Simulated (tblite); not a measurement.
Geometry relaxation of Si5N5H10F5

The run: geometry relaxation of Si5N5H10F5. Method and program: GFN2-xTB geometry optimisation, gas phase (tblite 0.8.0).

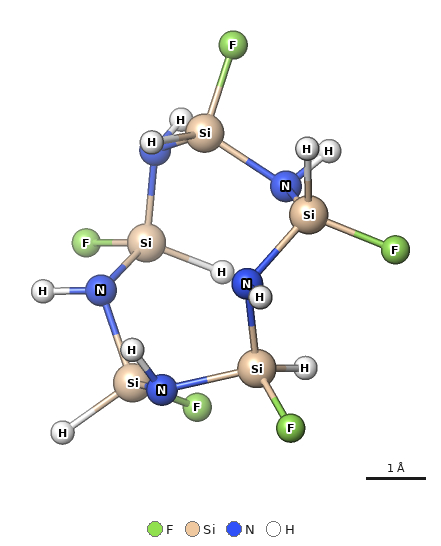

The starting structure (ball-and-stick view, seen at a tilt). Bond lengths as drawn: F–Si 1.58 to 1.61 Å, H–N 1.01 to 1.03 Å, H–Si 1.46 to 1.49 Å and N–Si 1.66 to 1.68 Å.

## Input
```
{"job": {"xc": "GFN2-xTB", "basis": "xTB", "kind": "relax"}, "charge": 0, "multiplicity": 1}
F     -3.354700    -1.548400     0.757100
Si    -1.865600    -0.995500     0.727000
N     -0.877900    -2.355400     0.755300
Si     0.667200    -2.162800     0.174900
F      1.440000    -3.527600     0.530900
N      1.406000    -0.982900     1.090300
Si     2.489100    -0.090500     0.173500
F      2.612300    -0.521100    -1.339800
N      1.971300     1.474100     0.369200
Si     0.874900     1.962300    -0.803700
F      1.217000     3.480400    -1.167500
N     -0.501900     2.048800     0.146500
Si    -1.857900     1.419100    -0.581200
F     -1.999200     2.032400    -2.055300
N     -1.712400    -0.232400    -0.743600
H     -1.617100    -0.161500     1.937800
H     -1.341000    -3.084400     0.232900
H      0.623900    -1.984400    -1.276100
H      1.926000    -1.462500     1.825400
H      3.799200    -0.222800     0.849400
H      1.472700     1.541900     1.255000
H      0.798800     1.129900    -2.018400
H     -0.648800     3.052900     0.292000
H     -3.051900     1.768100     0.194200
H     -2.481000    -0.553300    -1.316700
```

The first line tells a small driver script what to run in tblite; the rest is the geometry in Å.

Machine: 1 CPU thread, shared host.

Run as:
```bash
OMP_NUM_THREADS=1 python <driver script> task.json out
```

## Output
```
step      E/eV     max force
  0   -1429.81697    3.083
  1   -1430.31687    1.253
  2   -1430.46710    0.967
  3   -1430.65947    1.031
  4   -1430.92761    1.090
  5   -1431.09604    0.920
  6   -1431.29579    0.705
  7   -1431.46491    0.782
  8   -1431.58931    0.610
  9   -1431.66833    0.466
 10   -1431.71567    0.418
 11   -1431.77496    0.674
 12   -1431.85195    0.864
 13   -1431.89273    0.620
 14   -1431.92167    0.698
 15   -1431.94150    0.282
 16   -1431.97608    0.356
 17   -1432.00299    0.510
 18   -1432.03025    0.398
 19   -1432.04680    0.271
 20   -1432.05698    0.272
 21   -1432.06461    0.283
 22   -1432.07234    0.201
 23   -1432.07840    0.179
 24   -1432.08275    0.153
 25   -1432.08609    0.156
 26   -1432.08944    0.147
 27   -1432.09326    0.112
 28   -1432.09668    0.108
 29   -1432.09887    0.107
 30   -1432.10159    0.115
 31   -1432.10467    0.119
 32   -1432.10779    0.104
 33   -1432.10999    0.102
 34   -1432.11151    0.088
 35   -1432.11289    0.075
 36   -1432.11434    0.080
 37   -1432.11583    0.088
 38   -1432.11721    0.098
 39   -1432.11836    0.079
 40   -1432.11934    0.079
 41   -1432.12036    0.074
 42   -1432.12149    0.073
 43   -1432.12272    0.080
 44   -1432.12390    0.076
 45   -1432.12491    0.057
 46   -1432.12572    0.053
 47   -1432.12645    0.066
 48   -1432.12724    0.061
 49   -1432.12814    0.074
 50   -1432.12908    0.062
 51   -1432.12984    0.058
 52   -1432.13030    0.043
 53   -1432.13061    0.041
 54   -1432.13099    0.048
 55   -1432.13154    0.053
 56   -1432.13229    0.057
 57   -1432.13308    0.073
 58   -1432.13373    0.063
 59   -1432.13430    0.079
 60   -1432.13514    0.084
 61   -1432.13650    0.085
 62   -1432.13819    0.087
 63   -1432.13962    0.068
 64   -1432.14061    0.073
 65   -1432.14124    0.068
 66   -1432.14198    0.055
 67   -1432.14296    0.074
 68   -1432.14407    0.066
 69   -1432.14494    0.054
 70   -1432.14546    0.083
 71   -1432.14585    0.049
 72   -1432.14638    0.051
 73   -1432.14698    0.054
 74   -1432.14757    0.058
 75   -1432.14818    0.068
 76   -1432.14871    0.056
 77   -1432.14925    0.048
 78   -1432.14981    0.055
 79   -1432.15042    0.059
 80   -1432.15105    0.062
 81   -1432.15180    0.060
 82   -1432.15285    0.084
 83   -1432.15421    0.111
 84   -1432.15562    0.093
 85   -1432.15687    0.088
 86   -1432.15809    0.085
 87   -1432.15940    0.085
 88   -1432.16086    0.129
 89   -1432.16255    0.071
 90   -1432.16360    0.093
 91   -1432.16468    0.137
 92   -1432.16612    0.132
 93   -1432.16882    0.107
 94   -1432.17112    0.131
 95   -1432.17509    0.173
 96   -1432.17771    0.284
 97   -1432.17646    0.542
 98   -1432.18177    0.461
 99   -1432.18515    0.117
100   -1432.18805    0.096
101   -1432.19052    0.162
102   -1432.19288    0.106
103   -1432.19641    0.106
104   -1432.20042    0.105
105   -1432.20514    0.124
106   -1432.20990    0.189
107   -1432.21451    0.153
108   -1432.22033    0.188
109   -1432.22451    0.142
110   -1432.22417    0.403
111   -1432.23270    0.207
112   -1432.23722    0.164
113   -1432.24565    0.130
114   -1432.25338    0.301
115   -1432.25911    0.177
116   -1432.26448    0.193
117   -1432.27165    0.212
118   -1432.27668    0.318
119   -1432.28283    0.259
120   -1432.28695    0.187
121   -1432.29041    0.174
122   -1432.29550    0.168
123   -1432.29924    0.210
124   -1432.30138    0.139
125   -1432.30330    0.095
126   -1432.30494    0.081
127   -1432.30731    0.106
128   -1432.30901    0.109
129   -1432.31106    0.077
130   -1432.31292    0.089
131   -1432.31451    0.102
132   -1432.31577    0.084
133   -1432.31705    0.078
134   -1432.31838    0.078
135   -1432.31939    0.085
136   -1432.32058    0.076
137   -1432.32164    0.077
138   -1432.32253    0.055
139   -1432.32326    0.065
140   -1432.32467    0.073
141   -1432.32649    0.078
142   -1432.32871    0.084
143   -1432.33049    0.081
144   -1432.33169    0.083
145   -1432.33253    0.074
146   -1432.33335    0.058
147   -1432.33435    0.113
148   -1432.33558    0.096
149   -1432.33685    0.059
150   -1432.33753    0.072
151   -1432.33753    0.072
152   -1432.33784    0.040
153   -1432.33838    0.073
154   -1432.33898    0.084
155   -1432.33948    0.058
156   -1432.33991    0.038
157   -1432.34033    0.049
158   -1432.34093    0.077
159   -1432.34167    0.076
160   -1432.34237    0.079
161   -1432.34287    0.051
162   -1432.34322    0.040
163   -1432.34358    0.052
164   -1432.34406    0.063
165   -1432.34469    0.074
166   -1432.34543    0.071
167   -1432.34623    0.085
168   -1432.34704    0.063
169   -1432.34784    0.056
170   -1432.34861    0.061
171   -1432.34938    0.089
172   -1432.35026    0.096
173   -1432.35135    0.099
174   -1432.35270    0.091
175   -1432.35425    0.097
176   -1432.35593    0.114
177   -1432.35767    0.093
178   -1432.35940    0.086
179   -1432.36110    0.105
180   -1432.36287    0.114
181   -1432.36462    0.088
182   -1432.36412    0.204
183   -1432.36722    0.089
184   -1432.36828    0.074
185   -1432.36979    0.095
186   -1432.37101    0.110
187   -1432.37239    0.125
188   -1432.37394    0.101
189   -1432.37541    0.080
190   -1432.37659    0.081
191   -1432.37759    0.091
192   -1432.37851    0.100
193   -1432.37931    0.072
194   -1432.38017    0.075
195   -1432.38097    0.063
196   -1432.38164    0.063
197   -1432.38233    0.058
198   -1432.38308    0.063
199   -1432.38378    0.051
200   -1432.38461    0.071
201   -1432.38573    0.099
202   -1432.38737    0.121
203   -1432.38880    0.099
204   -1432.39008    0.091
205   -1432.39100    0.066
206   -1432.39168    0.052
207   -1432.39236    0.066
208   -1432.39305    0.085
209   -1432.39377    0.098
210   -1432.39454    0.059
211   -1432.39509    0.037
212   -1432.39540    0.049
213   -1432.39581    0.060
214   -1432.39625    0.064
215   -1432.39664    0.038
216   -1432.39693    0.031
217   -1432.39716    0.039
218   -1432.39741    0.049
219   -1432.39778    0.052
220   -1432.39822    0.044
221   -1432.39858    0.034
222   -1432.39878    0.029
223   -1432.39895    0.027
224   -1432.39914    0.032
225   -1432.39939    0.043
226   -1432.39964    0.043
227   -1432.39985    0.031
228   -1432.40004    0.030
229   -1432.40027    0.036
230   -1432.40058    0.035
231   -1432.40090    0.041
232   -1432.40112    0.032
233   -1432.40129    0.025
234   -1432.40145    0.030
235   -1432.40166    0.029
236   -1432.40193    0.033
237   -1432.40223    0.030
238   -1432.40246    0.029
239   -1432.40262    0.025
240   -1432.40277    0.023
241   -1432.40290    0.026
242   -1432.40306    0.028
243   -1432.40326    0.043
244   -1432.40348    0.052
245   -1432.40367    0.040
246   -1432.40380    0.022
247   -1432.40389    0.024
248   -1432.40399    0.031
249   -1432.40412    0.040
250   -1432.40426    0.034
251   -1432.40434    0.014
252   -1432.40439    0.013
253   -1432.40443    0.014
254   -1432.40449    0.017
255   -1432.40457    0.020
256   -1432.40465    0.021
257   -1432.40471    0.015
258   -1432.40476    0.013
259   -1432.40479    0.011
260   -1432.40483    0.015
261   -1432.40488    0.020
262   -1432.40492    0.018
263   -1432.40497    0.016
264   -1432.40501    0.012
265   -1432.40504    0.011
266   -1432.40507    0.013
267   -1432.40510    0.014
268   -1432.40513    0.017
269   -1432.40516    0.013
270   -1432.40518    0.009
271   -1432.40520    0.010
272   -1432.40523    0.015
273   -1432.40528    0.020
274   -1432.40534    0.020
275   -1432.40539    0.012
276   -1432.40544    0.012
277   -1432.40547    0.013
278   -1432.40550    0.011
279   -1432.40553    0.010
280   -1432.40557    0.013
281   -1432.40562    0.019
282   -1432.40568    0.027
283   -1432.40573    0.026
284   -1432.40579    0.018
285   -1432.40584    0.015
286   -1432.40591    0.019
287   -1432.40598    0.025
288   -1432.40604    0.021
289   -1432.40608    0.014
290   -1432.40612    0.013
291   -1432.40616    0.015
292   -1432.40620    0.017
293   -1432.40623    0.012
294   -1432.40625    0.009
295   -1432.40627    0.010
296   -1432.40630    0.012
297   -1432.40633    0.013
298   -1432.40634    0.008
299   -1432.40636    0.007
300   -1432.40637    0.008
301   -1432.40639    0.010
302   -1432.40641    0.015
303   -1432.40643    0.010
304   -1432.40645    0.009
305   -1432.40646    0.009
306   -1432.40648    0.009
307   -1432.40650    0.010
308   -1432.40652    0.008
309   -1432.40653    0.006
310   -1432.40654    0.007
311   -1432.40656    0.010
312   -1432.40658    0.010
313   -1432.40660    0.011
314   -1432.40662    0.008
315   -1432.40663    0.010
316   -1432.40665    0.013
317   -1432.40668    0.013
318   -1432.40670    0.010
319   -1432.40672    0.008
320   -1432.40673    0.009
321   -1432.40674    0.010
322   -1432.40675    0.008
323   -1432.40676    0.006
324   -1432.40677    0.006
325   -1432.40677    0.006
326   -1432.40678    0.007
327   -1432.40679    0.006
328   -1432.40679    0.004
329   -1432.40680    0.005
330   -1432.40680    0.004
331   -1432.40681    0.004
332   -1432.40681    0.004
333   -1432.40681    0.002
```

## Trajectory as extended XYZ (Å, eV, eV/Å), 4 of the 12 frames kept, from step=0 to step=333
```
25
Properties=species:S:1:pos:R:3:forces:R:3 step=0 energy=-1429.81697
F    -3.3547   -1.5484    0.7571   -0.8910  -0.2860   0.1510
Si   -1.8656   -0.9955    0.7270    0.2620   0.3950   3.0460
N    -0.8779   -2.3554    0.7553   -1.4790  -1.3890   0.3250
Si    0.6672   -2.1628    0.1749    0.3960  -1.1270  -1.9000
F     1.4400   -3.5276    0.5309    0.1540  -0.3890  -0.1290
N     1.4060   -0.9829    1.0903    0.4500  -0.6250   1.8410
Si    2.4891   -0.0905    0.1735    2.8150  -0.5080   0.6680
F     2.6123   -0.5211   -1.3398    0.3070  -0.0630  -0.6350
N     1.9713    1.4741    0.3692    0.2740   1.3710   1.0070
Si    0.8749    1.9623   -0.8037    0.6710  -0.3890  -2.3100
F     1.2170    3.4804   -1.1675    0.2300   0.4890  -0.3430
N    -0.5019    2.0488    0.1465   -0.7320   2.0270   1.3030
Si   -1.8579    1.4191   -0.5812   -2.2030   1.2770  -0.2150
F    -1.9992    2.0324   -2.0553   -0.2540   0.0260  -0.3980
N    -1.7124   -0.2324   -0.7436   -0.3240  -0.4540  -2.0140
H    -1.6171   -0.1615    1.9378   -0.2040  -0.5190  -0.5880
H    -1.3410   -3.0844    0.2329   -0.0020  -0.3960   0.4040
H     0.6239   -1.9844   -1.2761    0.2620  -0.2110   0.1520
H     1.9260   -1.4625    1.8254   -0.4300   0.3030   0.1210
H     3.7992   -0.2228    0.8494   -0.1340   0.0450  -0.5190
H     1.4727    1.5419    1.2550    0.5020   0.1700   0.0260
H     0.7988    1.1299   -2.0184    0.1190   0.6070   0.3030
H    -0.6488    3.0529    0.2920   -0.1060  -0.4940   0.4100
H    -3.0519    1.7681    0.1942    0.1180   0.2770  -0.1840
H    -2.4810   -0.5533   -1.3167    0.2010  -0.1370  -0.5220
25
Properties=species:S:1:pos:R:3:forces:R:3 step=121 energy=-1432.29041
F    -3.1203   -1.1458    1.4645   -0.0410   0.0280  -0.0210
Si   -1.6083   -0.8610    0.9781    0.0490  -0.0110  -0.0120
N    -0.9312   -2.4170    0.7128    0.0210   0.0120   0.0550
Si    0.6287   -2.7731    0.0658    0.0010   0.0260  -0.0090
F     0.9899   -4.2210    0.6812   -0.0150   0.0080  -0.0120
N     1.8410   -1.7084    0.6624    0.0500   0.0110   0.0350
Si    2.3419   -0.2000    0.0076   -0.0200   0.0040  -0.0300
F     2.2320   -0.3370   -1.5884    0.0090  -0.0320  -0.0750
N     1.2954    1.0969    0.4136   -0.0770   0.0990   0.1200
Si    0.8362    2.4792   -0.5102   -0.0260   0.0390  -0.0590
F     1.4536    3.8135    0.1713   -0.0250  -0.0910   0.0030
N    -0.8676    2.7032   -0.3655    0.0350  -0.0200   0.0670
Si   -2.0513    1.5748   -0.9074   -0.0060   0.0140  -0.0170
F    -2.0606    1.5907   -2.5217   -0.0210  -0.0330  -0.0300
N    -1.5958   -0.0321   -0.5198   -0.0710   0.0150  -0.0430
H    -1.0457   -0.1099    2.0922   -0.0530   0.0240  -0.0250
H    -1.3996   -3.1664    1.1938    0.0140  -0.0570  -0.0430
H     0.6884   -2.8507   -1.3794   -0.0440  -0.0490   0.0680
H     2.1951   -1.9173    1.5807    0.0040  -0.0460  -0.0220
H     3.7473    0.0106    0.3034    0.0300   0.0410   0.0100
H     0.8452    1.0349    1.3143    0.0890   0.0120  -0.0730
H     1.3812    2.4118   -1.8501    0.0150   0.0210   0.0700
H    -1.1788    3.6471   -0.2139    0.0280   0.0300   0.0020
H    -3.3755    1.9536   -0.4680   -0.0070   0.0440   0.0460
H    -1.2519   -0.5527   -1.3080    0.0580  -0.0890  -0.0060
25
Properties=species:S:1:pos:R:3:forces:R:3 step=211 energy=-1432.39509
F    -3.2224   -1.0653    1.1735    0.0070   0.0060   0.0030
Si   -1.6483   -0.8164    0.9139   -0.0040   0.0070   0.0070
N    -0.9271   -2.3771    0.8926   -0.0050   0.0230  -0.0110
Si    0.5952   -2.8495    0.2462   -0.0290  -0.0160   0.0050
F     1.0228   -4.1328    1.1270    0.0280  -0.0150   0.0010
N     1.8347   -1.6893    0.5341   -0.0070  -0.0120   0.0050
Si    2.1450   -0.2127   -0.2892   -0.0090  -0.0030  -0.0240
F     1.4423   -0.3550   -1.7311    0.0070   0.0100   0.0000
N     1.4280    1.1474    0.4745    0.0090  -0.0320   0.0140
Si    0.8296    2.6005   -0.2377    0.0260  -0.0250   0.0060
F     1.1781    3.7768    0.8163    0.0040  -0.0110  -0.0010
N    -0.8875    2.6497   -0.3297    0.0220   0.0250  -0.0020
Si   -1.9242    1.4850   -1.0731    0.0210   0.0000   0.0140
F    -1.7244    1.5447   -2.6717    0.0030   0.0020  -0.0110
N    -1.4795   -0.1112   -0.6374   -0.0110  -0.0270  -0.0030
H    -1.2491    0.0102    2.0429    0.0020   0.0050  -0.0140
H    -1.4761   -3.1084    1.3117    0.0160  -0.0140   0.0160
H     0.5639   -3.2712   -1.1404    0.0090  -0.0130   0.0060
H     2.4337   -1.8969    1.3141    0.0140   0.0120   0.0020
H     3.5666   -0.0692   -0.5701   -0.0340   0.0100   0.0110
H     1.3513    1.0969    1.4768   -0.0170   0.0210  -0.0060
H     1.5631    2.8802   -1.4549   -0.0070   0.0180   0.0030
H    -1.2860    3.5545   -0.1416   -0.0330   0.0010   0.0060
H    -3.3040    1.8000   -0.7748   -0.0020   0.0180  -0.0050
H    -0.8367   -0.5666   -1.2628   -0.0100   0.0070  -0.0200
25
Properties=species:S:1:pos:R:3:forces:R:3 step=333 energy=-1432.40681
F    -3.1993   -1.0186    1.2318    0.0000   0.0000   0.0010
Si   -1.6370   -0.7591    0.9108   -0.0010   0.0000   0.0000
N    -0.8930   -2.3087    0.9701   -0.0010   0.0000  -0.0010
Si    0.5898   -2.8487    0.2839    0.0000   0.0000   0.0000
F     1.0457   -4.0868    1.2150    0.0010   0.0010  -0.0010
N     1.8719   -1.7103    0.4390    0.0000   0.0000  -0.0020
Si    2.0993   -0.2123   -0.3746    0.0000   0.0000  -0.0010
F     1.3282   -0.3316   -1.7815   -0.0010  -0.0010   0.0000
N     1.4153    1.1060    0.4843   -0.0010  -0.0010   0.0000
Si    0.8083    2.6008   -0.1234    0.0010   0.0010   0.0010
F     1.0630    3.6702    1.0627    0.0010   0.0000   0.0000
N    -0.9002    2.6187   -0.3183    0.0000   0.0000   0.0010
Si   -1.8636    1.4674   -1.1701   -0.0010  -0.0010  -0.0010
F    -1.4789    1.5047   -2.7344    0.0010   0.0010  -0.0010
N    -1.5165   -0.1389   -0.6816    0.0010   0.0000   0.0010
H    -1.2308    0.1531    1.9676    0.0000  -0.0020  -0.0010
H    -1.3809   -2.9892    1.5286   -0.0010   0.0000   0.0000
H     0.4701   -3.3628   -1.0673    0.0010   0.0000   0.0010
H     2.5757   -1.9532    1.1142    0.0010  -0.0010   0.0010
H     3.4985   -0.0270   -0.7257   -0.0010   0.0000   0.0020
H     1.3322    0.9885    1.4804    0.0010   0.0000   0.0000
H     1.5886    3.0296   -1.2662    0.0010   0.0000   0.0000
H    -1.3527    3.4760   -0.0488   -0.0010   0.0010  -0.0020
H    -3.2578    1.8399   -1.0467   -0.0020   0.0000   0.0000
H    -0.9867   -0.6836   -1.3407   -0.0010   0.0000   0.0020
```

## Results in brief

| quantity | value |
| --- | --- |
| outcome | converged |
| total energy | −1432.4068 eV |
| wall time | 6.8 s |
| peak memory | 0.22 GiB |

Hardware: one thread of Arm Neoverse V1. The machine was shared with other jobs.
